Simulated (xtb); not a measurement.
# Al2H6 ((H2Al-mu-H)2), step by step

Aim: an optimisation with harmonic vibrations (singlet Al2H6, GFN-FF), then an optimisation with harmonic vibrations (singlet KBr, GFN-FF), then an optimisation with harmonic vibrations (singlet KAl2H6Br, GFN-FF) of Al2H6 and its partners. 

The calculation is run with xtb 6.7.1.

## (1) The molecule

The species is Al2H6 (8 atoms), meant as a singlet with charge 0. Geometry: a GFN2-xTB relaxation, a rough one for these elements and not checked as a minimum. The run starts from this shape.

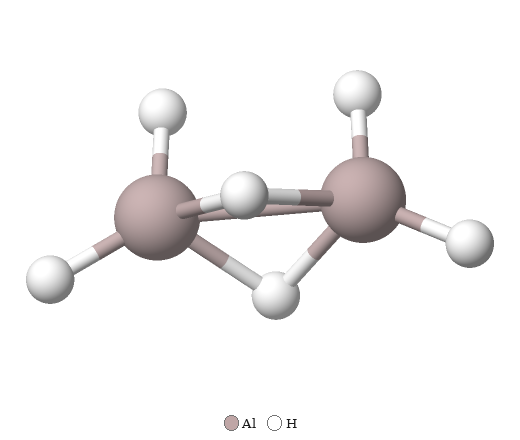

The structure, seen from a chosen angle (aluminium light grey, hydrogen white).

## (2) An optimisation with harmonic vibrations at GFN-FF (run 1)

Contents of input.inp:

```
$chrg 0
$spin 0
$end
```

Contents of mol.xyz:

```xyz
8
Al2H6
Al    -0.35222     0.50467    -1.14005
H     -0.40550     1.65799    -2.18245
H     -1.04774    -0.86520    -1.37677
H     -0.71407     0.91906     0.61511
Al     0.40541    -0.40565     1.16305
H      1.15647    -0.19614     2.50882
H     -0.29836    -1.74092     0.79222
H      1.25601     0.12619    -0.37994
```

Run with:

```console
$ xtb mol.xyz --gff --input input.inp --ohess tight | tee mol.out
```

Log:

```text
* xtb version 6.7.1
[...]
   *** GEOMETRY OPTIMIZATION CONVERGED AFTER 27 ITERATIONS ***
[...]
         ::                     SUMMARY                     ::
         :::::::::::::::::::::::::::::::::::::::::::::::::::::
         :: total energy              -0.399497963532 Eh    ::
         :: gradient norm              0.000043174854 Eh/a0 ::
         ::.................................................::
         :: bond energy               -0.409600082532 Eh    ::
         :: angle energy               0.002796832157 Eh    ::
         :: torsion energy             0.000856104206 Eh    ::
         :: repulsion energy           0.011690890415 Eh    ::
         :: electrostat energy        -0.002647173374 Eh    ::
         :: dispersion energy         -0.002594027641 Eh    ::
         :: HB energy                  0.000000000000 Eh    ::
         :: XB energy                  0.000000000000 Eh    ::
         :: bonded atm energy         -0.000000506762 Eh    ::
         :: external energy            0.000000000000 Eh    ::
         :: add. restraining           0.000000000000 Eh    ::
         :: total charge               0.000000000000 e     ::
[...]
molecular dipole:
                 x           y           z       tot (Debye)
 q only:       -0.000      -0.000       0.000       0.001
           -------------------------------------------------
          |                Geometry Summary                 |
[...]
 projected vibrational frequencies (cm⁻¹)
eigval :       -0.00    -0.00    -0.00    -0.00     0.00     0.00
eigval :       80.73    88.21   108.10   144.23   148.81   164.53
eigval :      182.02   202.94   267.40   343.97  1219.35  1264.13
eigval :     1370.18  1372.15  1442.50  1442.62  1488.62  1489.35
 reduced masses (amu)
   1: 23.53   2: 23.06   3: 22.35   4: 12.59   5: 21.37   6: 17.25   7:  3.56   8:  2.68
   9:  1.01  10:  2.62  11:  1.03  12:  3.98  13:  1.03  14: 25.53  15:  1.01  16:  1.85
  17:  1.95  18:  2.32  19:  1.62  20:  1.86  21:  1.12  22:  1.16  23:  2.77  24:  2.77
[...]
         ::                  THERMODYNAMIC                  ::
         :::::::::::::::::::::::::::::::::::::::::::::::::::::
         :: total free energy          -0.399562122463 Eh   ::
         ::.................................................::
         :: total energy               -0.399497963532 Eh   ::
         :: zero point energy           0.030081896309 Eh   ::
         :: G(RRHO) w/o ZPVE           -0.030146055240 Eh   ::
         :: G(RRHO) contrib.           -0.000064158931 Eh   ::
         :::::::::::::::::::::::::::::::::::::::::::::::::::::
[...]
          | TOTAL ENERGY               -0.399497963532 Eh   |
          | TOTAL ENTHALPY             -0.359519324725 Eh   |
          | TOTAL FREE ENERGY          -0.399562122463 Eh   |
          | GRADIENT NORM               0.000043174854 Eh/α |
[...]
[WARNING] Runtime exception occurred
-1- gfnff_setup: Could not read topology file.
########################################################################
[...]
```

Standard error:

```text
normal termination of xtb
```

It also wrote xtbopt.xyz:

```text
8
 energy: -0.399497963532 gnorm: 0.000043174854 xtb: 6.7.1
Al          -0.38989850598568        0.45978159950948       -1.16149721190583
H            0.22130464588180        1.94324395576857       -1.13322124002508
H           -1.18682996352091       -0.80077616810971       -1.75440218005765
H           -0.87963852586035        0.35720746353539        0.43699266712019
Al           0.38878646085571       -0.46068569928144        1.16333424901672
H            1.19509526295698        0.79818075212787        1.74699395115708
H           -0.22877753012775       -1.94160224537067        1.13627813872175
H            0.87995815576526       -0.35534965819688       -0.43448837402713
```

Wall time 0.025 s (1 thread of Intel Xeon Platinum 8488C (Sapphire Rapids), shared host).

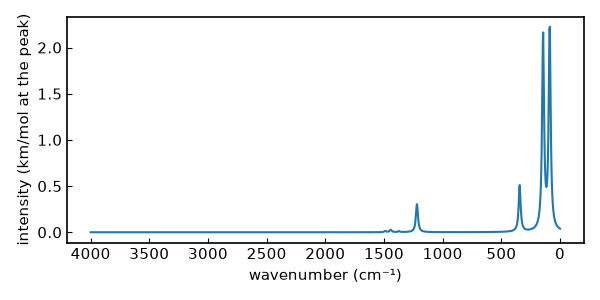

Harmonic infrared spectrum, unscaled, lines broadened by 10 cm⁻¹.

## (3) KBr: an optimisation with harmonic vibrations at GFN-FF (run 2)

Contents of xtb.inp:

```
$chrg 0
$spin 0
$end
```

Contents of geom.xyz:

```xyz
2

K      1.22700000    -0.45970000     0.61340000
Br    -1.19750000     0.39950000    -0.60930000
```

Run with:

```console
$ xtb geom.xyz --gfnff --ohess tight --input xtb.inp | tee xtb.out
```

Log:

```text
* xtb version 6.7.1
[...]
   *** GEOMETRY OPTIMIZATION CONVERGED AFTER 6 ITERATIONS ***
[...]
         ::                     SUMMARY                     ::
         :::::::::::::::::::::::::::::::::::::::::::::::::::::
         :: total energy              -0.129694594050 Eh    ::
         :: gradient norm              0.000064044608 Eh/a0 ::
         ::.................................................::
         :: bond energy               -0.047236004985 Eh    ::
         :: angle energy               0.000000000000 Eh    ::
         :: torsion energy             0.000000000000 Eh    ::
         :: repulsion energy           0.001929473090 Eh    ::
         :: electrostat energy        -0.083989222495 Eh    ::
         :: dispersion energy         -0.000398839660 Eh    ::
         :: HB energy                  0.000000000000 Eh    ::
         :: XB energy                  0.000000000000 Eh    ::
         :: bonded atm energy          0.000000000000 Eh    ::
         :: external energy            0.000000000000 Eh    ::
         :: add. restraining           0.000000000000 Eh    ::
         :: total charge              -0.000000000000 e     ::
[...]
molecular dipole:
                 x           y           z       tot (Debye)
 q only:        1.585      -0.562       0.799       4.731
           -------------------------------------------------
          |                Geometry Summary                 |
[...]
         ::                  THERMODYNAMIC                  ::
         :::::::::::::::::::::::::::::::::::::::::::::::::::::
         :: total free energy          -0.153657631343 Eh   ::
         ::.................................................::
         :: total energy               -0.129694594050 Eh   ::
         :: zero point energy           0.000596607205 Eh   ::
         :: G(RRHO) w/o ZPVE           -0.024559644498 Eh   ::
         :: G(RRHO) contrib.           -0.023963037293 Eh   ::
         :::::::::::::::::::::::::::::::::::::::::::::::::::::
[...]
          | TOTAL ENERGY               -0.129694594050 Eh   |
          | TOTAL ENTHALPY             -0.125323218625 Eh   |
          | TOTAL FREE ENERGY          -0.153657631343 Eh   |
          | GRADIENT NORM               0.000064044608 Eh/α |
[...]
[WARNING] Runtime exception occurred
-1- gfnff_setup: Could not read topology file.
########################################################################
[...]
```

Standard error:

```text
normal termination of xtb
```

It also wrote vibspectrum:

```text
$vibrational spectrum
#  mode     symmetry     wave number   IR intensity    selection rules
#                         cm**(-1)      (km*mol⁻¹)        IR
     1                       0.00         0.00000          -
     2                       0.00         0.00000          -
     3                       0.00         0.00000          -
     4                       0.00         0.00000          -
     5                       0.00         0.00000          -
     6        a            254.25         2.44437         YES
$end
```

It took 0.021 s on 1 thread of Intel Xeon Platinum 8488C (Sapphire Rapids), shared host.

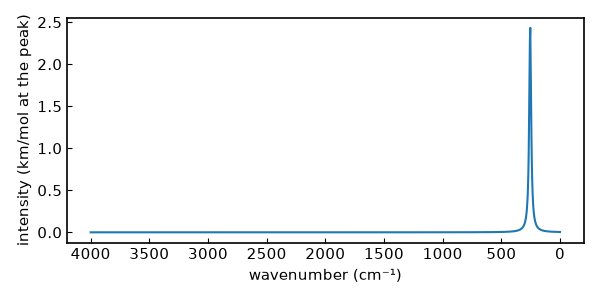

Harmonic infrared spectrum, unscaled, lines broadened by 10 cm⁻¹.

## (4) KAl2H6Br: an optimisation with harmonic vibrations at GFN-FF (run 3)

Contents of .CHRG:

```
0
```

Contents of .UHF:

```
0
```

Contents of start.xyz:

```xyz
10

Al    -0.35222     0.50467    -1.14005
H     -0.40550     1.65799    -2.18245
H     -1.04774    -0.86520    -1.37677
H     -0.71407     0.91906     0.61511
Al     0.40541    -0.40565     1.16305
H      1.15647    -0.19614     2.50882
H     -0.29836    -1.74092     0.79222
H      1.25601     0.12619    -0.37994
K      0.96470     2.12048     5.49632
Br     2.11352    -0.33068     6.38144
```

Run with:

```console
$ xtb start.xyz --gff --ohess tight --parallel 1 | tee out.txt
```

Log (excerpt; [...] marks lines left out):

```text
* xtb version 6.7.1
[...]
   *** GEOMETRY OPTIMIZATION CONVERGED AFTER 140 ITERATIONS ***
[...]
         ::                     SUMMARY                     ::
         :::::::::::::::::::::::::::::::::::::::::::::::::::::
         :: total energy              -0.533367857774 Eh    ::
         :: gradient norm              0.000128529563 Eh/a0 ::
         ::.................................................::
         :: bond energy               -0.457090576574 Eh    ::
         :: angle energy               0.002635008284 Eh    ::
         :: torsion energy             0.000846777730 Eh    ::
         :: repulsion energy           0.014344811760 Eh    ::
         :: electrostat energy        -0.088701157512 Eh    ::
         :: dispersion energy         -0.005402152172 Eh    ::
         :: HB energy                  0.000000000000 Eh    ::
         :: XB energy                  0.000000000000 Eh    ::
         :: bonded atm energy         -0.000000569290 Eh    ::
         :: external energy            0.000000000000 Eh    ::
         :: add. restraining           0.000000000000 Eh    ::
         :: total charge               0.000000000000 e     ::
[...]
molecular dipole:
                 x           y           z       tot (Debye)
 q only:        1.534       0.733      -0.424       4.454
           -------------------------------------------------
          |                Geometry Summary                 |
[...]
 projected vibrational frequencies (cm⁻¹)
eigval :       -0.00    -0.00    -0.00     0.00     0.00     0.00
eigval :        5.84    21.29    48.36    58.64    65.26    88.09
eigval :      132.51   134.36   154.80   178.00   198.64   235.37
eigval :      243.92   259.69   280.40   360.09  1193.34  1239.99
eigval :     1325.03  1380.83  1392.24  1394.50  1474.36  1475.25
 reduced masses (amu)
   1: 56.09   2: 26.35   3: 33.49   4: 58.21   5: 42.59   6: 65.61   7: 32.55   8: 49.05
   9: 26.68  10:  8.61  11: 26.72  12:  2.22  13:  2.42  14:  2.14  15:  3.77  16:  1.26
[...]
          | TOTAL ENERGY               -0.533367857774 Eh   |
          | TOTAL ENTHALPY             -0.487879640365 Eh   |
          | TOTAL FREE ENERGY          -0.543980924266 Eh   |
          | GRADIENT NORM               0.000128529563 Eh/α |
[...]
[WARNING] Runtime exception occurred
-1- gfnff_setup: Could not read topology file.
########################################################################
[...]
```

Standard error:

```text
normal termination of xtb
```

It also wrote vibspectrum:

```text
$vibrational spectrum
#  mode     symmetry     wave number   IR intensity    selection rules
#                         cm**(-1)      (km*mol⁻¹)        IR
     1                      -0.00         0.00000          -
     2                      -0.00         0.00000          -
     3                      -0.00         0.00000          -
     4                       0.00         0.00000          -
     5                       0.00         0.00000          -
     6                       0.00         0.00000          -
     7        a              5.84         0.63333         YES
     8        a             21.29         1.60107         YES
     9        a             48.36         0.13027         YES
    10        a             58.64         0.05104         YES
    11        a             65.26         1.42430         YES
    12        a             88.09         0.03092         YES
    13        a            132.51         1.31443         YES
    14        a            134.36         2.58871         YES
    15        a            154.80         0.09008         YES
    16        a            178.00         0.18529         YES
    17        a            198.64         0.01293         YES
    18        a            235.37         0.37995         YES
    19        a            243.92         1.46355         YES
    20        a            259.69         1.70661         YES
    21        a            280.40         1.36371         YES
    22        a            360.09         1.28955         YES
    23        a           1193.34         0.03620         YES
    24        a           1239.99         0.32150         YES
    25        a           1325.03         0.00898         NO
    26        a           1380.83         0.04430         YES
    27        a           1392.24         2.23563         YES
    28        a           1394.50         0.40789         YES
    29        a           1474.36         0.65721         YES
    30        a           1475.25         0.06127         YES
$end
```

Wall time 0.038 s (1 thread of Intel Xeon Platinum 8488C (Sapphire Rapids), shared host).

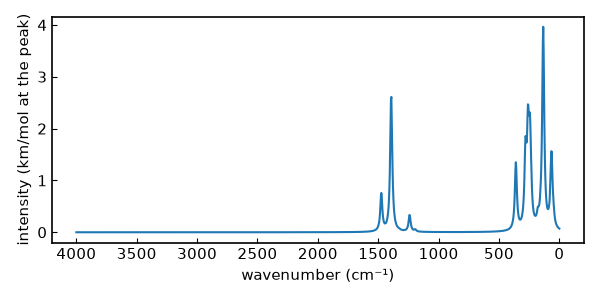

Harmonic infrared spectrum, unscaled, lines broadened by 10 cm⁻¹.

## (5) Summary of results

| quantity | value |
| --- | --- |
| run 1, GFN-FF: steric energy (arbitrary zero) | -0.39950 Eh |
| run 1, GFN-FF: dipole moment (from atomic charges) | 0.00 D |
| run 1, GFN-FF: dispersion energy | -6.81 kJ/mol |
| run 1, GFN-FF: lowest harmonic wavenumber | 81 cm⁻¹ |
| run 1, GFN-FF: highest harmonic wavenumber | 1489 cm⁻¹ |
| run 1, GFN-FF: zero-point energy | 79.0 kJ/mol |
| KBr: steric energy (arbitrary zero) | -0.12969 Eh |
| KBr: dipole moment (from atomic charges) | 4.73 D |
| KBr: bond length | 2.950 Å |
| KBr: dispersion energy | -1.05 kJ/mol |
| KBr: harmonic wavenumber | 254 cm⁻¹ |
| KBr: zero-point energy | 1.6 kJ/mol |
| KAl2H6Br: steric energy (arbitrary zero) | -0.53337 Eh |
| KAl2H6Br: dipole moment (from atomic charges) | 4.45 D |
| KAl2H6Br: dispersion energy | -14.18 kJ/mol |
| KAl2H6Br: lowest harmonic wavenumber | 6 cm⁻¹ |
| KAl2H6Br: highest harmonic wavenumber | 1475 cm⁻¹ |
| KAl2H6Br: zero-point energy | 82.2 kJ/mol |

All 18 modes are real, so the shape is a minimum at this level. The one mode is real, so the shape is a minimum at this level. All 24 modes are real, though the softest (6 cm⁻¹) is within numerical noise.
